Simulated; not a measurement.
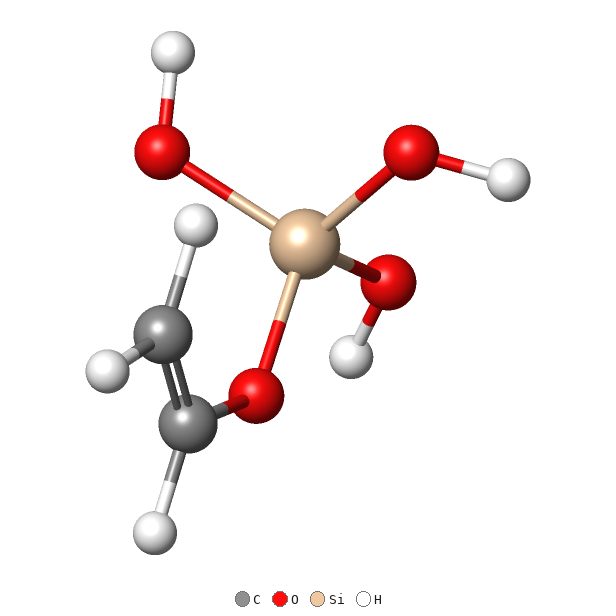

Source: calculation with the program.

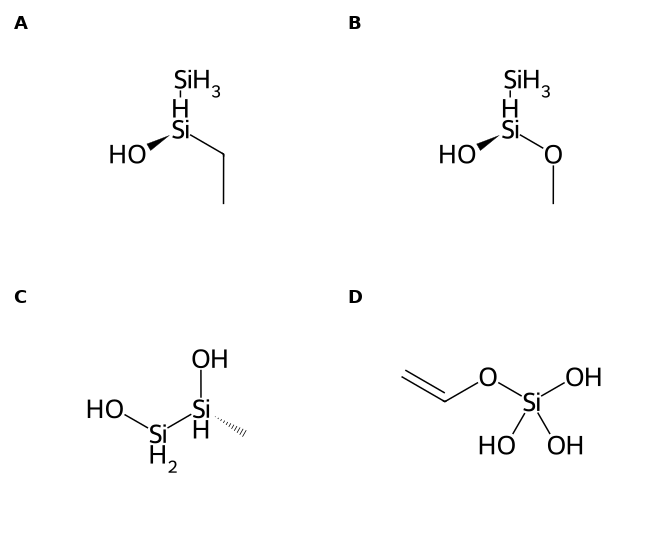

> Which structural formula matches the 3D model?

D, `C=CO[Si](O)(O)O`.

Cost: 4 timed runs behind this (inputs of 13 to 15 atoms) took 18 to 36 s of wall time each, on 2 threads of AMD EPYC 7R13, plus one NVIDIA H100 GPU for 3 of the runs. The hosts and some GPUs were shared, and the program was a development build.
